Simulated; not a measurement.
# Metal on semiconductor: SiC/Zr, part 2 of 5

Aim: where the metal's Fermi level sits in the semiconductor's gap in SiC/Zr, and what the stack passes. The semiconductor is SiC zinc blende(111), undoped, with its far face capped by hydrogen, and the metal is Zr hcp(0001), in direct contact. After relaxation the nearest pair at the metal is Zr–Si at 3.08 Å, at a slant. The common net has a side of 3.097 Å, which strains the semiconductor by +0.0 % and the metal by -4.1 %, against typed lattice constants near PBE's. The first steps treat the bulk crystals alone.

PBE DFT, plane waves, PAW files (the session's first sound run).

So far. Step 2 (The strained electrode, 6 atoms, electrode SiC zinc …): Little changed from the start: no atom moved by 0.005 Å and no cell edge by 0.1 %.

### 3. The strained electrode, 2 atoms, electrode Zr hcp(0001)

System of this step: Zr. Symmetry: P6_3/mmc, No. 194, hexagonal system. The conventional cell has a = 3.097 Å, b = 3.097 Å, c = 5.319 Å, α = 90.00°, β = 90.00°, γ = 120.00°. Zr has 12 Zr at 3.10 to 3.20 Å nearest.

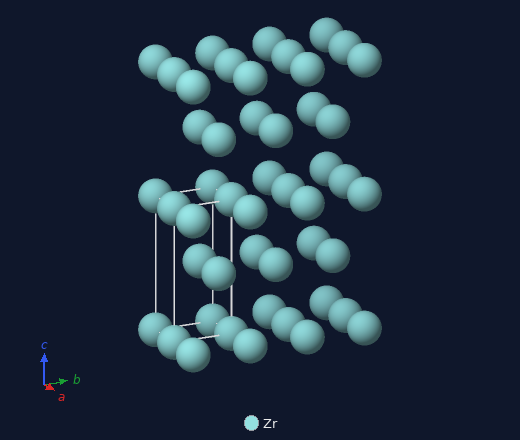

The cell of this step (zirconium light teal). 2×3×2 cells are drawn. Some periodic images of atoms are drawn too.

The electrode is held to the junction's net and relaxed along the normal; its spacing is used for the ideal lead layers.

input.yaml

```yaml
crystal:
  lattice:
    - [3.097, 0.0, 0.0]
    - [-1.5485, 2.6820806755, 0.0]
    - [0.0, 0.0, 5.3190176471]
  atoms:
    - { symbol: Zr, position: [0.0, 0.0, 0.0] }
    - { symbol: Zr, position: [0.3333333333, 0.6666666667, 0.5] }
kpoints:
  mp_grid: { grid: [12, 12, 6] }
scf:
  occupations: { method: fermi_dirac, width: 0.1 }
  max_iter: 150
hamiltonian:
  xc: pbe
relax:
  f_tol: 0.01
  max_steps: 40
  cell: { fix: [a, b, angles] }
```

The run is started by

```bash
$ dft run input.yaml --threads 8 --pin off --max-ram 16384MiB --backend cpu --events-out ev --progress --plain --runs-dir out
```

Numbers of over 12 decimals in the logs are rounded to 6 here.

Log:

```text
[...]
Crystal: 2 atoms, lattice volume = 44.182 Å³
Basis set: ecut = 420 eV, 881 PW (Γ), exchange–correlation on 48×48×72 points (8 copies of the dense FFT grid, shifted against one another)
Bands: 16, of which v1, the nominal top of the filled ones, is band 12 counted from 1 (11 counted from 0)
Symmetry: 24 space group operations
[...]
k-points: 76 of 864
[...]
SCF iter   1: F=—  HF=-8367.625703 eV  |F-HF|=—  |Δ(HF+E_count)|=         —  Δρ=2.59e-3  dr2=1.09e-3  ethr=1.77e-3  ⟨swp⟩=4.8  Hψ=5168  notcnv=0
[...]
SCF iter   6: F=-8367.625460 eV  HF=-8367.625460 eV  |F-HF|=1.67e-9  |Δ(HF+E_count)|=   1.68e-9  Δρ=3.84e-6  dr2=3.70e-9  ethr=2.45e-10  ⟨swp⟩=2.0  Hψ=4055  notcnv=0
SCF 1 converged in 6 iterations: F = -8367.625460 eV  dr2 = 3.70e-9
[...]
relax step   1: F+E_penalty+E_count = -8367.62546027 eV  Δ(F+E_penalty+E_count) = +0.000e0 eV  max|allowed force component| = 4.626e-17 eV/Å  Δτ_max = 0.0000 Å  P = +5.428 GPa  Ω = 44.182 Å³  fix = [a, b, alpha, beta, gamma]  reactions: a +7.084, b +7.084 GPa  (6 SCF iters, dr2 threshold 1.00e-7 eV, accepted)
Crystal: 2 atoms, lattice volume = 45.075 Å³
Basis set: ecut = 420 eV, 895 PW (Γ), exchange–correlation on 48×48×72 points (8 copies of the dense FFT grid, shifted against one another)
[...]
SCF iter   5: F=-8367.628875 eV  HF=-8367.628875 eV  |F-HF|=9.46e-10  |Δ(HF+E_count)|=   2.92e-8  Δρ=2.54e-6  dr2=1.62e-9  ethr=2.51e-10  ⟨swp⟩=2.0  Hψ=3706  notcnv=0
SCF 2 converged in 5 iterations: F = -8367.628875 eV  dr2 = 1.62e-9
relax step   2: F+E_penalty+E_count = -8367.62887530 eV  Δ(F+E_penalty+E_count) = -3.415e-3 eV  max|allowed force component| = 7.517e-17 eV/Å  Δτ_max = 0.0000 Å  P = +3.225 GPa  Ω = 45.075 Å³  energy of the carried Pulay correction = -1.094e-4 eV  fix = [a, b, alpha, beta, gamma]  reactions: a +5.225, b +5.225 GPa  (5 SCF iters, dr2 threshold 2.00e-7 eV, accepted)
Crystal: 2 atoms, lattice volume = 44.836 Å³
[...]
SCF iter   4: F=-8367.629519 eV  HF=-8367.629519 eV  |F-HF|=3.60e-9  |Δ(HF+E_count)|=   3.89e-8  Δρ=5.79e-6  dr2=6.10e-9  ethr=8.33e-10  ⟨swp⟩=3.7  Hψ=3625  notcnv=0
SCF 3 converged in 4 iterations: F = -8367.629519 eV  dr2 = 6.10e-9
relax step   3: F+E_penalty+E_count = -8367.62951922 eV  Δ(F+E_penalty+E_count) = -6.439e-4 eV  max|allowed force component| = 7.401e-17 eV/Å  Δτ_max = 0.0000 Å  P = +3.792 GPa  Ω = 44.836 Å³  energy of the carried Pulay correction = -8.034e-5 eV  fix = [a, b, alpha, beta, gamma]  reactions: a +5.711, b +5.711 GPa  (4 SCF iters, dr2 threshold 2.00e-7 eV, accepted)
Basis set: ecut = 420 eV, 895 PW (Γ), exchange–correlation on 48×48×80 points (8 copies of the dense FFT grid, shifted against one another)
[...]
SCF iter   4: F=-8367.629605 eV  HF=-8367.629605 eV  |F-HF|=5.46e-12  |Δ(HF+E_count)|=  3.64e-11  Δρ=2.14e-7  dr2=1.05e-11  ethr=1.00e-12  ⟨swp⟩=5.0  Hψ=5390  notcnv=0
SCF 4 converged in 4 iterations: F = -8367.629605 eV  dr2 = 1.05e-11
relax step   4: F+E_penalty+E_count = -8367.62960457 eV  Δ(F+E_penalty+E_count) = -8.536e-5 eV  max|allowed force component| = 7.286e-17 eV/Å  Δτ_max = 0.0000 Å  P = +3.793 GPa  Ω = 44.836 Å³  fix = [a, b, alpha, beta, gamma]  reactions: a +5.711, b +5.711 GPa  stress off target by 4.44e-2 GPa on what of the cell is left free  SCF on the basis re-selected at this cell (its energy is not comparable with the rows above)  (4 SCF iters)
basis re-selected at this cell: Δ(F+E_penalty+E_count) = -8.536e-5 eV, ΔP = +0.001 GPa vs the last step (what re-selecting the basis moved, of the pressure what is left beyond the Pulay correction that the steps carried, after the strain that the cell walked since its last selection, with what the two solves' SCF thresholds leave and, on support functions, any second-order correction that the steps lacked; it is no measure of the basis error at this ecutwfc). The dense FFT grid was sized anew with the basis: this SCF ran on 24×24×40 points, the steps before it on 24×24×36, so part of this shift can come from that change (see relax.cell in the input reference). [rest of the remark cut]
SCF converged after 4 iterations
Free energy (F): -8367.629605 eV
[...]
Internal energy: -8367.549523 eV  (E = F + TS)
E sigma→0 (E₀):  -8367.589564 eV
Entropy (-TS):   -0.080081 eV (-40.041 meV/atom)
Fermi energy:    14.552753 eV
[...]
--- Stress (GPa, compression-positive) ---
        5.711425       0.000000      -0.000000
        0.000000       5.711425       0.000000
       -0.000000       0.000000      -0.044413
  P = ⅓ Tr σ = 3.7928 GPa (37.928 kbar)
--- Relaxed structure (3 steps of the walk, 3 accepted, 1 SCFs on fresh bases) ---
[...]
cell:  # Å, volume = 44.8362 Å³
    - [3.097000, 0, 0]
    - [-1.548500, 2.682081, 0]
    - [0, 0, 5.397792]
  atoms:
    - { symbol: Zr, position: [9.251858539620032e-18, -5.0885221963063406e-17, 0] }
    - { symbol: Zr, position: [0.333333, 0.666667, 0.500000] }
```

Elapsed: 5.1 s, on 8 threads of Intel Xeon at 2.10GHz (Emerald Rapids), shared host; peak memory 0.43 GiB.

Relaxation path:

```tsv
step	energy less that of the first step (eV)	largest force component (eV/Å)	pressure (GPa)	volume (Å³)
1	0.0000	0.0000	5.43	44.18
2	-0.0034	0.0000	3.23	45.08
3	-0.0041	0.0000	3.79	44.84
4*	-0.0041	0.0000	3.79	44.84
```

Relaxation steps marked * repeat the geometry before them on a plane-wave basis chosen anew for their cell, so energy and pressure can jump there.

The run keeps the 24 symmetry operations that it works with, so distortions that break them were not tested.

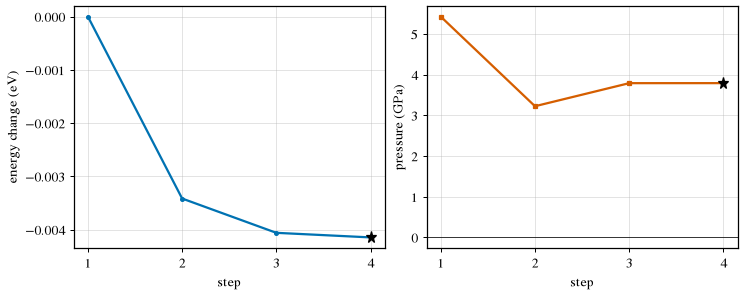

Energy and pressure along the relaxation. Stars mark steps on a basis chosen anew.

```tsv
conventional cell, symmetrised	before	after	change
a (Å)	3.097	3.097	-0.0 %
b (Å)	3.097	3.097	-0.0 %
c (Å)	5.319	5.398	+1.5 %
volume (Å³/atom)	22.09	22.42	+1.5 %
```

The relaxed structure:

```xyz
2
Lattice="3.0970 0.0000 0.0000 -1.5485 2.6821 0.0000 0.0000 0.0000 5.3978" Properties=species:S:1:pos:R:3 pbc="T T T"
Zr    0.0000    0.0000    0.0000
Zr    0.0000    1.7881    2.6989
```

This step gave:

```yaml
free_energy: -8367.6296 eV
fermi_energy: 14.55 eV
pressure: 3.793 GPa
```

The cell grew by 1.5 % in volume.

### 4. Relaxation

System of this step: SiC/Zr. The cell holds 18 atoms: 6 C, 6 Si, 5 Zr and 1 H. Cell: a = 3.097 Å, b = 3.097 Å, c = 42.234 Å, α = 90.0°, β = 90.0°, γ = 120.0°. Vacuum lies along c.

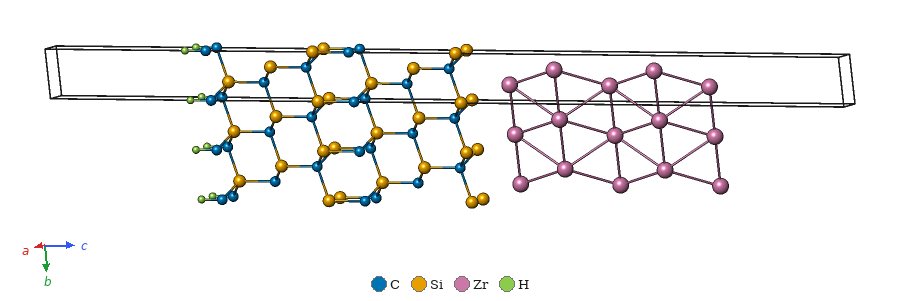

The cell of this step (carbon blue, silicon orange, zirconium pink, hydrogen green). Bonds to atoms that aren't drawn are left out. 1×3×1 cells are drawn. Some periodic images of atoms are drawn too.

The bonds at the contact set its dipole, and with it the barrier heights, so the interface is relaxed first in a short slab. The dipole correction removes the field between the unlike outer faces.

input.yaml

```yaml
crystal:
  lattice:
    - [3.097, 0.0, 0.0]
    - [-1.5485, 2.6820806755, 0.0]
    - [0.0, 0.0, 42.2337954807]
  atoms:
    - { symbol: C, position: [0.0, 0.0, 0.189421763] }
    - { symbol: Si, position: [0.33333333, 0.66666667, 0.2043912155] }
    - { symbol: C, position: [0.33333333, 0.66666667, 0.2492995727] }
    - { symbol: Si, position: [0.66666667, 0.33333333, 0.2642690251] }
    - { symbol: C, position: [0.66666667, 0.33333333, 0.3091773823] }
    - { symbol: Si, position: [0.0, 0.0, 0.3241468348] }
    - { symbol: C, position: [0.0, 0.0, 0.3696080579] }
    - { symbol: Si, position: [0.33333333, 0.66666667, 0.3845775103] }
    - { symbol: C, position: [0.33333333, 0.66666667, 0.4294858675] }
    - { symbol: Si, position: [0.66666667, 0.33333333, 0.4444553199] }
    - { symbol: C, position: [0.66666667, 0.33333333, 0.4893636772] }
    - { symbol: Si, position: [0.0, 0.0, 0.5043331296] }
    - { symbol: Zr, position: [0.33333333, 0.66666667, 0.5586938119] }
    - { symbol: Zr, position: [0.66666667, 0.33333333, 0.6216649181] }
    - { symbol: Zr, position: [0.33333333, 0.66666667, 0.6846360244] }
    - { symbol: Zr, position: [0.66666667, 0.33333333, 0.7476071307] }
    - { symbol: Zr, position: [0.33333333, 0.66666667, 0.810578237] }
    - { symbol: H, position: [0.0, 0.0, 0.1633762706] }
kpoints:
  mp_grid: { grid: [8, 8, 1] }
scf:
  occupations: { method: fermi_dirac, width: 0.1 }
  max_iter: 150
hamiltonian:
  xc: pbe
efield:
  axis: 3
  dipole_correction: true
relax:
  f_tol: 0.04
  max_steps: 60
output:
  forces: true
```

Log:

```text
[...]
Crystal: 18 atoms, lattice volume = 350.811 Å³
Basis set: ecut = 420 eV, 6801 PW (Γ), exchange–correlation on 48×48×576 points (8 copies of the dense FFT grid, shifted against one another)
Bands: 73, of which v1, the nominal top of the filled ones, is band 55 counted from 1 (54 counted from 0)
Symmetry: 6 space group operations
[...]
k-points: 10 of 64 (time reversal used)
[...]
SCF iter   1: F=—  HF=-26256.582088 eV  |F-HF|=—  |Δ(HF+E_count)|=         —  Δρ=6.32e-3  dr2=5.42e0  ethr=1.77e-3  p=-0.105 e·Å  D=-5.44e-2 V/Å  ΔV_dip=2.30 eV  dr2_dipole=1.12e0  V_vac-E_F(+/−)=4.56/2.27 eV  ⟨swp⟩=12.1  Hψ=4540  notcnv=0  defer=6
efield: sawtooth ramp at fractional position 0.9370 (placed from the atoms, in the widest stretch of the axis that holds none; the zero of the levels goes with the place), width 0.1000; the density the first Hamiltonian is built on has a dipole p = -0.105 e·Å; the dipole correction subtracts the counter field D = -5.44e-2 V/Å, which shifts the + side's vacuum level by +2.30 eV against the − side's; the planar-averaged density in the ramp window peaks in size at 3.0e-4 e/Å³
[...]
SCF iter   2: F=—  HF=-26256.849897 eV  |F-HF|=—  |Δ(HF+E_count)|=   2.68e-1  Δρ=1.02e-2  dr2=6.98e0  ethr=1.77e-3  p=0.062 e·Å  D=3.17e-2 V/Å  ΔV_dip=-1.34 eV  dr2_dipole=8.64e0  V_vac-E_F(+/−)=4.22/5.56 eV  ⟨swp⟩=5.1  Hψ=1425  notcnv=0  defer=16  recentre
[...]
SCF iter  11: F=-26256.498619 eV  HF=-26256.498626 eV  |F-HF|=7.32e-6  |Δ(HF+E_count)|=   1.57e-6  Δρ=3.39e-5  dr2=9.18e-6  ethr=3.67e-8  p=-0.063 e·Å  D=-3.26e-2 V/Å  ΔV_dip=1.38 eV  dr2_dipole=2.57e-6  V_vac-E_F(+/−)=4.25/2.87 eV  ⟨swp⟩=5.0  Hψ=2181  notcnv=0
WARN: efield: at this solve's end the planar-averaged density reaches 9.25e-5 e/Å³ inside the ramp window [0.9133, 0.0607] (bound 1e-5 e/Å³); the window's nearer edge stands 4.34 Å from this solve's nearest atom along the axis. Its work functions, free energy, forces, stress, dipole, levels and responses can be off, and this figure does not tell by how much. A short vacuum, a low `basis.ecutwfc` or `basis.ecutrho_ratio` and negative occupations (`scf.occupations.method`) can put density there. See the manual's quickstart, § The vacuum guard
SCF 1 converged in 11 iterations: F = -26256.498619 eV  dr2 = 9.18e-6
[...]
relax step   1: F+E_penalty+E_count = -26256.49861852 eV  Δ(F+E_penalty+E_count) = +0.000e0 eV  max|allowed force component| = 9.007e-1 eV/Å  Δτ_max = 0.0000 Å  (11 SCF iters, dr2 threshold 4.00e-5 eV, accepted)
[...]
SCF iter   1: F=—  HF=-26256.767979 eV  |F-HF|=—  |Δ(HF+E_count)|=         —  Δρ=8.19e-3  dr2=1.49e0  ethr=1.37e-3  p=-0.063 e·Å  D=-3.26e-2 V/Å  ΔV_dip=1.38 eV  dr2_dipole=7.71e-2  V_vac-E_F(+/−)=4.27/2.90 eV  ⟨swp⟩=1.2  Hψ=2644  notcnv=0  defer=16
efield: sawtooth ramp at fractional position 0.9370 (handed on by an earlier solve), width 0.1000; the density the first Hamiltonian is built on has a dipole p = -0.063 e·Å; the dipole correction subtracts the counter field D = -3.26e-2 V/Å, which shifts the + side's vacuum level by +1.38 eV against the − side's; the planar-averaged density in the ramp window peaks in size at 7.5e-5 e/Å³
[...]
SCF iter   2: F=—  HF=-26256.731342 eV  |F-HF|=—  |Δ(HF+E_count)|=   3.66e-2  Δρ=6.37e-3  dr2=1.05e0  ethr=1.37e-3  p=-0.094 e·Å  D=-4.87e-2 V/Å  ΔV_dip=2.06 eV  dr2_dipole=1.34e-1  V_vac-E_F(+/−)=4.20/2.14 eV  ⟨swp⟩=4.3  Hψ=1522  notcnv=0  defer=18
[...]
SCF iter   8: F=-26256.614849 eV  HF=-26256.614850 eV  |F-HF|=9.93e-7  |Δ(HF+E_count)|=   1.54e-5  Δρ=4.84e-5  dr2=1.17e-5  ethr=4.65e-8  p=-0.062 e·Å  D=-3.21e-2 V/Å  ΔV_dip=1.36 eV  dr2_dipole=7.47e-8  V_vac-E_F(+/−)=4.25/2.89 eV  ⟨swp⟩=5.0  Hψ=2439  notcnv=0
[...]
SCF 2 converged in 8 iterations: F = -26256.614849 eV  dr2 = 1.17e-5
relax step   2: F+E_penalty+E_count = -26256.61484945 eV  Δ(F+E_penalty+E_count) = -1.162e-1 eV  max|allowed force component| = 4.636e-1 eV/Å  Δτ_max = 0.1990 Å  (8 SCF iters, dr2 threshold 5.07e-5 eV, accepted)
SCF iter   1: F=—  HF=-26256.728719 eV  |F-HF|=—  |Δ(HF+E_count)|=         —  Δρ=7.80e-3  dr2=6.26e0  ethr=3.10e-3  p=-0.062 e·Å  D=-3.21e-2 V/Å  ΔV_dip=1.36 eV  dr2_dipole=1.53e0  V_vac-E_F(+/−)=4.25/2.90 eV  ⟨swp⟩=4.5  Hψ=1729  notcnv=0  defer=2
[...]
SCF iter   9: F=-26256.647446 eV  HF=-26256.647449 eV  |F-HF|=2.86e-6  |Δ(HF+E_count)|=   7.83e-8  Δρ=2.18e-5  dr2=7.48e-6  ethr=1.23e-8  p=-0.059 e·Å  D=-3.07e-2 V/Å  ΔV_dip=1.29 eV  dr2_dipole=9.59e-8  V_vac-E_F(+/−)=4.27/2.98 eV  ⟨swp⟩=5.0  Hψ=2435  notcnv=0
[...]
SCF 3 converged in 9 iterations: F = -26256.647446 eV  dr2 = 7.48e-6
relax step   3: F+E_penalty+E_count = -26256.64744599 eV  Δ(F+E_penalty+E_count) = -3.260e-2 eV  max|allowed force component| = 1.307e-1 eV/Å  Δτ_max = 0.1370 Å  (9 SCF iters, dr2 threshold 1.34e-5 eV, accepted)
SCF iter   1: F=—  HF=-26256.649609 eV  |F-HF|=—  |Δ(HF+E_count)|=         —  Δρ=1.37e-3  dr2=9.75e-2  ethr=1.57e-3  p=-0.059 e·Å  D=-3.07e-2 V/Å  ΔV_dip=1.29 eV  dr2_dipole=1.66e-2  V_vac-E_F(+/−)=4.27/2.98 eV  ⟨swp⟩=2.1  Hψ=1051  notcnv=0  defer=20
[...]
SCF iter  10: F=-26256.648371 eV  HF=-26256.648371 eV  |F-HF|=1.45e-8  |Δ(HF+E_count)|=  9.13e-10  Δρ=2.38e-6  dr2=4.79e-8  ethr=9.17e-11  p=-0.056 e·Å  D=-2.88e-2 V/Å  ΔV_dip=1.22 eV  dr2_dipole=3.27e-10  V_vac-E_F(+/−)=4.26/3.04 eV  ⟨swp⟩=5.0  Hψ=2375  notcnv=0
[...]
SCF 4 converged in 10 iterations: F = -26256.648371 eV  dr2 = 4.79e-8
relax step   4: F+E_penalty+E_count = -26256.64837113 eV  Δ(F+E_penalty+E_count) = -9.251e-4 eV  max|allowed force component| = 3.201e-2 eV/Å  Δτ_max = 0.0207 Å  (10 SCF iters, accepted)
SCF converged after 10 iterations
Free energy (F): -26256.648371 eV
[...]
Internal energy: -26256.436593 eV  (E = F + TS)
E sigma→0 (E₀):  -26256.542482 eV
Entropy (-TS):   -0.211778 eV (-11.765 meV/atom)
Fermi energy:    7.272982 eV
Dipole field:    D = -0.028758 V/Å  (p = -0.055753 e·Å, saw-weighted, corrected)
Work function:   Φ+ = 4.2564 eV (in doubt: plateau slope 1.8e-2 eV/Å)   Φ− = 3.0448 eV
Levels:          The Fermi level and band energies are counted from a zero that moves with the ramp; work functions are not
Vacuum region:   at the solve's end the planar-averaged density reaches 1.16e-4 e/Å³ inside the ramp window [0.9133, 0.0607] (bound 1e-5 e/Å³)
[...]
--- Forces (eV/Å), atoms counted from 1 ---
  atom   1  C     -0.00000000     0.00000000     0.01886623
  atom   2  Si     0.00000000    -0.00000000    -0.00272778
  atom   3  C     -0.00000000     0.00000000     0.00109615
  atom   4  Si     0.00000000    -0.00000000    -0.00083671
  atom   5  C     -0.00000000     0.00000000    -0.00189058
  atom   6  Si     0.00000000    -0.00000000     0.02849880
  atom   7  C     -0.00000000     0.00000000    -0.03200515
  atom   8  Si     0.00000000    -0.00000000     0.00236472
  atom   9  C     -0.00000000     0.00000000     0.00727852
  atom  10  Si     0.00000000    -0.00000000     0.00277733
  atom  11  C     -0.00000000     0.00000000    -0.00809085
  atom  12  Si     0.00000000    -0.00000000     0.00031233
  atom  13  Zr     0.00000000     0.00000000     0.00275601
  atom  14  Zr    -0.00000000    -0.00000000    -0.00171933
  atom  15  Zr     0.00000000     0.00000000    -0.00025179
  atom  16  Zr     0.00000000    -0.00000000    -0.00283414
  atom  17  Zr     0.00000000     0.00000000     0.00315663
  atom  18  H      0.00000000    -0.00000000    -0.01664880
  max |Σ_I F_I| component: 1.02e-4 eV/Å
--- Relaxed structure (4 steps of the walk, 4 accepted, 0 SCFs on fresh bases) ---
  F+E_penalty+E_count = -26256.64837113 eV   max|allowed force component| = 3.201e-2 eV/Å
  atoms:
    - { symbol: C, position: [1.4094153870981664e-17, -1.861793811379163e-17, 0.188832] }
    - { symbol: Si, position: [0.333333, 0.666667, 0.202953] }
    - { symbol: C, position: [0.333333, 0.666667, 0.247831] }
    - { symbol: Si, position: [0.666667, 0.333333, 0.262828] }
    - { symbol: C, position: [0.666667, 0.333333, 0.307726] }
    - { symbol: Si, position: [1.3655890642963905e-17, -1.861793811379163e-17, 0.322689] }
    - { symbol: C, position: [1.339724222558003e-17, -1.861793811379163e-17, 0.367637] }
    - { symbol: Si, position: [0.333333, 0.666667, 0.382591] }
    - { symbol: C, position: [0.333333, 0.666667, 0.427525] }
    - { symbol: Si, position: [0.666667, 0.333333, 0.442457] }
    - { symbol: C, position: [0.666667, 0.333333, 0.487385] }
    - { symbol: Si, position: [1.395286994293671e-17, -1.8617938113791633e-17, 0.503463] }
    - { symbol: Zr, position: [0.333333, 0.666667, 0.562913] }
    - { symbol: Zr, position: [0.666667, 0.333333, 0.624676] }
    - { symbol: Zr, position: [0.333333, 0.666667, 0.688729] }
    - { symbol: Zr, position: [0.666667, 0.333333, 0.753119] }
    - { symbol: Zr, position: [0.333333, 0.666667, 0.813073] }
    - { symbol: H, position: [1.402906701751715e-17, -1.861793811379163e-17, 0.162658] }
```

The job ended after 36 s (8 threads; peak memory 1.3 GiB; 2.3 min of CPU time).

(Continued in part 3 of 5.)

[Logs are printed without paths, hosts, clocks, repeated set-up lines and the standing remarks that a program may print on its own settings, such as how far it seeks lower states.]

[Hosts, paths, dates, database ids (printed as entryN), source tags and the programs' standing remarks are cut or masked in the printed files.]
